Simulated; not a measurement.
## Molecular dynamics of Si$_{2}$NH$_{5}$F$_{2}$ (part 1 of 3)

System: Si$_{2}$NH$_{5}$F$_{2}$.
Method: RKS B3LYP/STO-3G.

It belongs to a series of runs on one base structure; here: dynamics from the start. Figures and captions count atoms from 1; the log counts them from 0 in places.

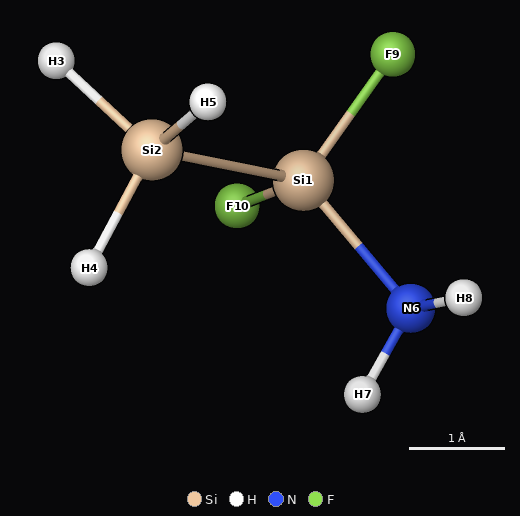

Figure 1. The structure as given in the input (ball-and-stick view, seen at a tilt; atoms are numbered from 1 in the order of the input). Bond lengths as drawn: F–Si 1.64 Å, H–N 1.05 Å, H–Si 1.45 Å, N–Si 1.78 Å and Si–Si 2.30 Å.

**Input file**
```yaml
crystal:
  periodic: [false, false, false]
  atoms:
    - { symbol: Si, position_ang: [0.024779, -0.077491, -0.054206] }
    - { symbol: Si, position_ang: [0.047415, 0.005884, 2.241201] }
    - { symbol: H, position_ang: [-1.228645, -0.379433, 2.800952] }
    - { symbol: H, position_ang: [1.052717, -0.882282, 2.780906] }
    - { symbol: H, position_ang: [0.353498, 1.339654, 2.707892] }
    - { symbol: "N", position_ang: [1.590643, 0.05745, -0.88774] }
    - { symbol: H, position_ang: [2.271606, -0.666179, -0.545579] }
    - { symbol: H, position_ang: [2.063029, 0.972975, -0.677917] }
    - { symbol: F, position_ang: [-0.90266, 1.121182, -0.680214] }
    - { symbol: F, position_ang: [-0.621883, -1.49176, -0.573296] }
basis:
  gaussian: { orbitals: STO-3G }
hamiltonian:
  xc: b3lyp
md:
  timestep: 0.5
  n_steps: 166
  ensemble: nve
  temperature: 700.0
  initial_velocities: maxwell_boltzmann
  seed: 296630
```

Launched with:
```bash
dft run input.yaml --threads 1 --pin off --max-ram 2048MiB --backend cpu --events-out ev --progress --plain --runs-dir out
```

**Log**
```
Engine: dft, aarch64-unknown-linux-gnu
Functional definition: B3LYP
  parameter a0 = 0.2
  parameter ax = 0.72
  parameter ac = 0.81
  exchange = (1 - a0 - ax)*slater_x + ax*b88_x + a0*exact_x
  correlation = (1 - ac)*vwn_rpa_c + ac*lyp_c
523 factors; integrals over basis functions are off by at most 9.4e-6 eV
mean field evaluation 1: about -22476.2168 eV, gradient 3.3e1 eV
mean field evaluation 2: about -22474.9440 eV, gradient 4.0e1 eV
mean field evaluation 4: about -22480.1533 eV, gradient 3.3e-1 eV
mean field evaluation 8: about -22480.1355 eV, gradient 8.2e-3 eV
mean field -22480.13553090 eV, -826.1297431776 hartree, gradient 7.3e-6 eV, S^2 0.000000; 0 other end points of the search recorded, 0 dependent functions left out
the calculation of the forces begins
reference -22480.13571199 eV, -826.1297498325 hartree; 29, 29 occupied and 9, 9 virtual orbitals, 523 factors
md step     0: t =     0.00 fs  T =   700.0 K  F+E_penalty+E_count = -22480.13553090 eV  E_kin = 0.723856 eV  conserved = -22479.41167491 eV  (21 SCF iters)
these checks for a lower state are left out or cut short: starts, cluster_reference, orbital_swaps, neighbouring_geometries, increment
523 factors; integrals over basis functions are off by at most 9.5e-6 eV
mean field evaluation 16: about -22480.1145 eV, gradient 3.6e-3 eV
mean field -22480.09829650 eV, -826.1283748383 hartree, gradient 9.6e-6 eV, S^2 0.000000; 0 other end points of the search recorded, 0 dependent functions left out
the calculation of the forces begins
reference -22480.09847757 eV, -826.1283814925 hartree; 29, 29 occupied and 9, 9 virtual orbitals, 523 factors
md step     1: t =     0.50 fs  T =   664.2 K  F+E_penalty+E_count = -22480.09829650 eV  E_kin = 0.686866 eV  conserved = -22479.41143020 eV  (26 SCF iters)
[... from here on the SCF iterations and repeated set-up lines of each step are left out, up to the last step ...]
md step     2: t =     1.00 fs  T =   569.7 K  F+E_penalty+E_count = -22479.99799861 eV  E_kin = 0.589095 eV  conserved = -22479.40890406 eV  (25 SCF iters)
md step     3: t =     1.50 fs  T =   455.8 K  F+E_penalty+E_count = -22479.87643319 eV  E_kin = 0.471365 eV  conserved = -22479.40506798 eV  (25 SCF iters)
md step     4: t =     2.00 fs  T =   377.2 K  F+E_penalty+E_count = -22479.79274600 eV  E_kin = 0.390087 eV  conserved = -22479.40265881 eV  (25 SCF iters)
md step     5: t =     2.50 fs  T =   367.1 K  F+E_penalty+E_count = -22479.78322427 eV  E_kin = 0.379622 eV  conserved = -22479.40360226 eV  (26 SCF iters)
md step     6: t =     3.00 fs  T =   413.4 K  F+E_penalty+E_count = -22479.83415289 eV  E_kin = 0.427478 eV  conserved = -22479.40667500 eV  (26 SCF iters)
md step     7: t =     3.50 fs  T =   473.3 K  F+E_penalty+E_count = -22479.89864596 eV  E_kin = 0.489432 eV  conserved = -22479.40921368 eV  (26 SCF iters)
md step     8: t =     4.00 fs  T =   507.9 K  F+E_penalty+E_count = -22479.93514153 eV  E_kin = 0.525199 eV  conserved = -22479.40994204 eV  (26 SCF iters)
md step     9: t =     4.50 fs  T =   501.9 K  F+E_penalty+E_count = -22479.92826446 eV  E_kin = 0.519025 eV  conserved = -22479.40923947 eV  (26 SCF iters)
md step    10: t =     5.00 fs  T =   461.7 K  F+E_penalty+E_count = -22479.88538073 eV  E_kin = 0.477409 eV  conserved = -22479.40797170 eV  (26 SCF iters)
md step    11: t =     5.50 fs  T =   403.8 K  F+E_penalty+E_count = -22479.82425745 eV  E_kin = 0.417510 eV  conserved = -22479.40674764 eV  (26 SCF iters)
md step    12: t =     6.00 fs  T =   345.8 K  F+E_penalty+E_count = -22479.76337342 eV  E_kin = 0.357543 eV  conserved = -22479.40583039 eV  (26 SCF iters)
md step    13: t =     6.50 fs  T =   301.6 K  F+E_penalty+E_count = -22479.71719610 eV  E_kin = 0.311916 eV  conserved = -22479.40527998 eV  (26 SCF iters)
md step    14: t =     7.00 fs  T =   280.1 K  F+E_penalty+E_count = -22479.69469281 eV  E_kin = 0.289599 eV  conserved = -22479.40509354 eV  (26 SCF iters)
md step    15: t =     7.50 fs  T =   284.1 K  F+E_penalty+E_count = -22479.69904584 eV  E_kin = 0.293763 eV  conserved = -22479.40528235 eV  (26 SCF iters)
md step    16: t =     8.00 fs  T =   310.9 K  F+E_penalty+E_count = -22479.72737392 eV  E_kin = 0.321482 eV  conserved = -22479.40589239 eV  (23 SCF iters)
md step    17: t =     8.50 fs  T =   351.3 K  F+E_penalty+E_count = -22479.77020443 eV  E_kin = 0.363259 eV  conserved = -22479.40694529 eV  (26 SCF iters)
md step    18: t =     9.00 fs  T =   390.0 K  F+E_penalty+E_count = -22479.81161641 eV  E_kin = 0.403329 eV  conserved = -22479.40828733 eV  (26 SCF iters)
md step    19: t =     9.50 fs  T =   409.0 K  F+E_penalty+E_count = -22479.83228702 eV  E_kin = 0.422890 eV  conserved = -22479.40939700 eV  (26 SCF iters)
md step    20: t =    10.00 fs  T =   395.1 K  F+E_penalty+E_count = -22479.81795190 eV  E_kin = 0.408559 eV  conserved = -22479.40939315 eV  (26 SCF iters)
md step    21: t =    10.50 fs  T =   352.6 K  F+E_penalty+E_count = -22479.77224182 eV  E_kin = 0.364568 eV  conserved = -22479.40767349 eV  (26 SCF iters)
md step    22: t =    11.00 fs  T =   308.3 K  F+E_penalty+E_count = -22479.72388328 eV  E_kin = 0.318834 eV  conserved = -22479.40504924 eV  (26 SCF iters)
md step    23: t =    11.50 fs  T =   299.0 K  F+E_penalty+E_count = -22479.71292623 eV  E_kin = 0.309147 eV  conserved = -22479.40377941 eV  (26 SCF iters)
md step    24: t =    12.00 fs  T =   341.1 K  F+E_penalty+E_count = -22479.75798544 eV  E_kin = 0.352741 eV  conserved = -22479.40524464 eV  (26 SCF iters)
md step    25: t =    12.50 fs  T =   414.8 K  F+E_penalty+E_count = -22479.83705319 eV  E_kin = 0.428918 eV  conserved = -22479.40813523 eV  (26 SCF iters)
md step    26: t =    13.00 fs  T =   479.3 K  F+E_penalty+E_count = -22479.90574323 eV  E_kin = 0.495605 eV  conserved = -22479.41013818 eV  (26 SCF iters)
md step    27: t =    13.50 fs  T =   503.4 K  F+E_penalty+E_count = -22479.93086406 eV  E_kin = 0.520564 eV  conserved = -22479.41029976 eV  (26 SCF iters)
md step    28: t =    14.00 fs  T =   480.8 K  F+E_penalty+E_count = -22479.90628335 eV  E_kin = 0.497170 eV  conserved = -22479.40911312 eV  (26 SCF iters)
md step    29: t =    14.50 fs  T =   425.4 K  F+E_penalty+E_count = -22479.84738546 eV  E_kin = 0.439929 eV  conserved = -22479.40745656 eV  (26 SCF iters)
md step    30: t =    15.00 fs  T =   360.1 K  F+E_penalty+E_count = -22479.77830883 eV  E_kin = 0.372352 eV  conserved = -22479.40595731 eV  (25 SCF iters)
md step    31: t =    15.50 fs  T =   306.6 K  F+E_penalty+E_count = -22479.72192454 eV  E_kin = 0.317003 eV  conserved = -22479.40492147 eV  (26 SCF iters)
md step    32: t =    16.00 fs  T =   280.5 K  F+E_penalty+E_count = -22479.69447271 eV  E_kin = 0.290020 eV  conserved = -22479.40445277 eV  (26 SCF iters)
md step    33: t =    16.50 fs  T =   289.0 K  F+E_penalty+E_count = -22479.70344604 eV  E_kin = 0.298884 eV  conserved = -22479.40456238 eV  (26 SCF iters)
md step    34: t =    17.00 fs  T =   330.6 K  F+E_penalty+E_count = -22479.74713572 eV  E_kin = 0.341907 eV  conserved = -22479.40522917 eV  (23 SCF iters)
md step    35: t =    17.50 fs  T =   395.1 K  F+E_penalty+E_count = -22479.81493854 eV  E_kin = 0.408531 eV  conserved = -22479.40640748 eV  (26 SCF iters)
md step    36: t =    18.00 fs  T =   464.5 K  F+E_penalty+E_count = -22479.88831886 eV  E_kin = 0.480345 eV  conserved = -22479.40797392 eV  (26 SCF iters)
md step    37: t =    18.50 fs  T =   516.0 K  F+E_penalty+E_count = -22479.94321903 eV  E_kin = 0.533603 eV  conserved = -22479.40961601 eV  (26 SCF iters)
md step    38: t =    19.00 fs  T =   526.8 K  F+E_penalty+E_count = -22479.95550807 eV  E_kin = 0.544787 eV  conserved = -22479.41072113 eV  (26 SCF iters)
md step    39: t =    19.50 fs  T =   483.8 K  F+E_penalty+E_count = -22479.91074076 eV  E_kin = 0.500268 eV  conserved = -22479.41047318 eV  (26 SCF iters)
md step    40: t =    20.00 fs  T =   394.2 K  F+E_penalty+E_count = -22479.81608434 eV  E_kin = 0.407657 eV  conserved = -22479.40842770 eV  (26 SCF iters)
md step    41: t =    20.50 fs  T =   290.2 K  F+E_penalty+E_count = -22479.70544454 eV  E_kin = 0.300052 eV  conserved = -22479.40539207 eV  (26 SCF iters)
md step    42: t =    21.00 fs  T =   215.3 K  F+E_penalty+E_count = -22479.62599756 eV  E_kin = 0.222637 eV  conserved = -22479.40336095 eV  (26 SCF iters)
md step    43: t =    21.50 fs  T =   198.3 K  F+E_penalty+E_count = -22479.60878989 eV  E_kin = 0.205070 eV  conserved = -22479.40371998 eV  (26 SCF iters)
md step    44: t =    22.00 fs  T =   235.1 K  F+E_penalty+E_count = -22479.64885570 eV  E_kin = 0.243067 eV  conserved = -22479.40578861 eV  (26 SCF iters)
md step    45: t =    22.50 fs  T =   296.5 K  F+E_penalty+E_count = -22479.71446240 eV  E_kin = 0.306598 eV  conserved = -22479.40786449 eV  (26 SCF iters)
md step    46: t =    23.00 fs  T =   350.9 K  F+E_penalty+E_count = -22479.77185992 eV  E_kin = 0.362903 eV  conserved = -22479.40895648 eV  (26 SCF iters)
md step    47: t =    23.50 fs  T =   379.3 K  F+E_penalty+E_count = -22479.80125704 eV  E_kin = 0.392202 eV  conserved = -22479.40905485 eV  (26 SCF iters)
md step    48: t =    24.00 fs  T =   377.1 K  F+E_penalty+E_count = -22479.79848956 eV  E_kin = 0.389978 eV  conserved = -22479.40851199 eV  (26 SCF iters)
md step    49: t =    24.50 fs  T =   350.7 K  F+E_penalty+E_count = -22479.77028745 eV  E_kin = 0.362647 eV  conserved = -22479.40764081 eV  (26 SCF iters)
md step    50: t =    25.00 fs  T =   312.1 K  F+E_penalty+E_count = -22479.72935343 eV  E_kin = 0.322689 eV  conserved = -22479.40666468 eV  (26 SCF iters)
md step    51: t =    25.50 fs  T =   275.4 K  F+E_penalty+E_count = -22479.69057501 eV  E_kin = 0.284808 eV  conserved = -22479.40576738 eV  (26 SCF iters)
md step    52: t =    26.00 fs  T =   254.0 K  F+E_penalty+E_count = -22479.66783692 eV  E_kin = 0.262700 eV  conserved = -22479.40513722 eV  (23 SCF iters)
md step    53: t =    26.50 fs  T =   257.2 K  F+E_penalty+E_count = -22479.67093571 eV  E_kin = 0.265995 eV  conserved = -22479.40494035 eV  (26 SCF iters)
md step    54: t =    27.00 fs  T =   287.6 K  F+E_penalty+E_count = -22479.70275165 eV  E_kin = 0.297425 eV  conserved = -22479.40532684 eV  (26 SCF iters)
md step    55: t =    27.50 fs  T =   339.2 K  F+E_penalty+E_count = -22479.75710694 eV  E_kin = 0.350773 eV  conserved = -22479.40633385 eV  (26 SCF iters)
md step    56: t =    28.00 fs  T =   397.2 K  F+E_penalty+E_count = -22479.81855331 eV  E_kin = 0.410781 eV  conserved = -22479.40777252 eV  (26 SCF iters)
md step    57: t =    28.50 fs  T =   441.6 K  F+E_penalty+E_count = -22479.86575748 eV  E_kin = 0.456634 eV  conserved = -22479.40912356 eV  (26 SCF iters)
md step    58: t =    29.00 fs  T =   454.7 K  F+E_penalty+E_count = -22479.87981705 eV  E_kin = 0.470219 eV  conserved = -22479.40959836 eV  (26 SCF iters)
md step    59: t =    29.50 fs  T =   432.6 K  F+E_penalty+E_count = -22479.85598217 eV  E_kin = 0.447365 eV  conserved = -22479.40861699 eV  (25 SCF iters)
md step    60: t =    30.00 fs  T =   391.3 K  F+E_penalty+E_count = -22479.81125363 eV  E_kin = 0.404647 eV  conserved = -22479.40660708 eV  (24 SCF iters)
md step    61: t =    30.50 fs  T =   359.5 K  F+E_penalty+E_count = -22479.77688134 eV  E_kin = 0.371765 eV  conserved = -22479.40511628 eV  (25 SCF iters)
md step    62: t =    31.00 fs  T =   358.0 K  F+E_penalty+E_count = -22479.77562714 eV  E_kin = 0.370239 eV  conserved = -22479.40538767 eV  (25 SCF iters)
md step    63: t =    31.50 fs  T =   384.0 K  F+E_penalty+E_count = -22479.80405497 eV  E_kin = 0.397076 eV  conserved = -22479.40697903 eV  (25 SCF iters)
md step    64: t =    32.00 fs  T =   415.7 K  F+E_penalty+E_count = -22479.83836129 eV  E_kin = 0.429860 eV  conserved = -22479.40850080 eV  (25 SCF iters)
md step    65: t =    32.50 fs  T =   430.5 K  F+E_penalty+E_count = -22479.85427936 eV  E_kin = 0.445158 eV  conserved = -22479.40912156 eV  (26 SCF iters)
md step    66: t =    33.00 fs  T =   417.3 K  F+E_penalty+E_count = -22479.84035072 eV  E_kin = 0.431525 eV  conserved = -22479.40882554 eV  (26 SCF iters)
md step    67: t =    33.50 fs  T =   378.6 K  F+E_penalty+E_count = -22479.79938332 eV  E_kin = 0.391462 eV  conserved = -22479.40792092 eV  (26 SCF iters)
md step    68: t =    34.00 fs  T =   326.3 K  F+E_penalty+E_count = -22479.74420125 eV  E_kin = 0.337436 eV  conserved = -22479.40676525 eV  (26 SCF iters)
md step    69: t =    34.50 fs  T =   276.9 K  F+E_penalty+E_count = -22479.69205475 eV  E_kin = 0.286341 eV  conserved = -22479.40571358 eV  (26 SCF iters)
md step    70: t =    35.00 fs  T =   245.5 K  F+E_penalty+E_count = -22479.65897252 eV  E_kin = 0.253918 eV  conserved = -22479.40505494 eV  (22 SCF iters)
md step    71: t =    35.50 fs  T =   241.9 K  F+E_penalty+E_count = -22479.65508859 eV  E_kin = 0.250137 eV  conserved = -22479.40495180 eV  (26 SCF iters)
md step    72: t =    36.00 fs  T =   267.4 K  F+E_penalty+E_count = -22479.68192029 eV  E_kin = 0.276488 eV  conserved = -22479.40543267 eV  (25 SCF iters)
md step    73: t =    36.50 fs  T =   314.7 K  F+E_penalty+E_count = -22479.73181703 eV  E_kin = 0.325396 eV  conserved = -22479.40642093 eV  (26 SCF iters)
md step    74: t =    37.00 fs  T =   368.9 K  F+E_penalty+E_count = -22479.78923761 eV  E_kin = 0.381495 eV  conserved = -22479.40774213 eV  (26 SCF iters)
md step    75: t =    37.50 fs  T =   410.7 K  F+E_penalty+E_count = -22479.83378978 eV  E_kin = 0.424715 eV  conserved = -22479.40907519 eV  (26 SCF iters)
md step    76: t =    38.00 fs  T =   421.4 K  F+E_penalty+E_count = -22479.84566892 eV  E_kin = 0.435771 eV  conserved = -22479.40989751 eV  (26 SCF iters)
md step    77: t =    38.50 fs  T =   391.0 K  F+E_penalty+E_count = -22479.81392820 eV  E_kin = 0.404321 eV  conserved = -22479.40960695 eV  (25 SCF iters)
md step    78: t =    39.00 fs  T =   326.2 K  F+E_penalty+E_count = -22479.74525028 eV  E_kin = 0.337266 eV  conserved = -22479.40798418 eV  (26 SCF iters)
md step    79: t =    39.50 fs  T =   252.0 K  F+E_penalty+E_count = -22479.66626075 eV  E_kin = 0.260540 eV  conserved = -22479.40572082 eV  (26 SCF iters)
md step    80: t =    40.00 fs  T =   201.4 K  F+E_penalty+E_count = -22479.61243882 eV  E_kin = 0.208262 eV  conserved = -22479.40417658 eV  (25 SCF iters)
md step    81: t =    40.50 fs  T =   197.1 K  F+E_penalty+E_count = -22479.60803176 eV  E_kin = 0.203836 eV  conserved = -22479.40419529 eV  (26 SCF iters)
md step    82: t =    41.00 fs  T =   239.8 K  F+E_penalty+E_count = -22479.65344401 eV  E_kin = 0.247974 eV  conserved = -22479.40546972 eV  (26 SCF iters)
md step    83: t =    41.50 fs  T =   311.2 K  F+E_penalty+E_count = -22479.72902869 eV  E_kin = 0.321848 eV  conserved = -22479.40718020 eV  (26 SCF iters)
md step    84: t =    42.00 fs  T =   385.5 K  F+E_penalty+E_count = -22479.80726816 eV  E_kin = 0.398623 eV  conserved = -22479.40864536 eV  (26 SCF iters)
md step    85: t =    42.50 fs  T =   439.5 K  F+E_penalty+E_count = -22479.86385893 eV  E_kin = 0.454448 eV  conserved = -22479.40941064 eV  (26 SCF iters)
md step    86: t =    43.00 fs  T =   460.3 K  F+E_penalty+E_count = -22479.88527615 eV  E_kin = 0.475985 eV  conserved = -22479.40929157 eV  (26 SCF iters)
md step    87: t =    43.50 fs  T =   448.1 K  F+E_penalty+E_count = -22479.87182877 eV  E_kin = 0.463370 eV  conserved = -22479.40845865 eV  (26 SCF iters)
md step    88: t =    44.00 fs  T =   414.0 K  F+E_penalty+E_count = -22479.83536961 eV  E_kin = 0.428080 eV  conserved = -22479.40728948 eV  (22 SCF iters)
md step    89: t =    44.50 fs  T =   374.6 K  F+E_penalty+E_count = -22479.79356882 eV  E_kin = 0.387396 eV  conserved = -22479.40617269 eV  (26 SCF iters)
md step    90: t =    45.00 fs  T =   346.5 K  F+E_penalty+E_count = -22479.76373232 eV  E_kin = 0.358332 eV  conserved = -22479.40539994 eV  (26 SCF iters)
md step    91: t =    45.50 fs  T =   341.2 K  F+E_penalty+E_count = -22479.75795355 eV  E_kin = 0.352790 eV  conserved = -22479.40516397 eV  (26 SCF iters)
md step    92: t =    46.00 fs  T =   362.0 K  F+E_penalty+E_count = -22479.77991236 eV  E_kin = 0.374349 eV  conserved = -22479.40556334 eV  (26 SCF iters)
md step    93: t =    46.50 fs  T =   403.1 K  F+E_penalty+E_count = -22479.82339646 eV  E_kin = 0.416844 eV  conserved = -22479.40655236 eV  (26 SCF iters)
```

Time and hardware: the B3LYP/STO-3G dynamics run behind this (10 atoms in its input) took 6.4 min of wall time on one thread of Arm Neoverse V1, with a peak memory of 0.1 GiB. The host was shared with other jobs. The program was a development build.
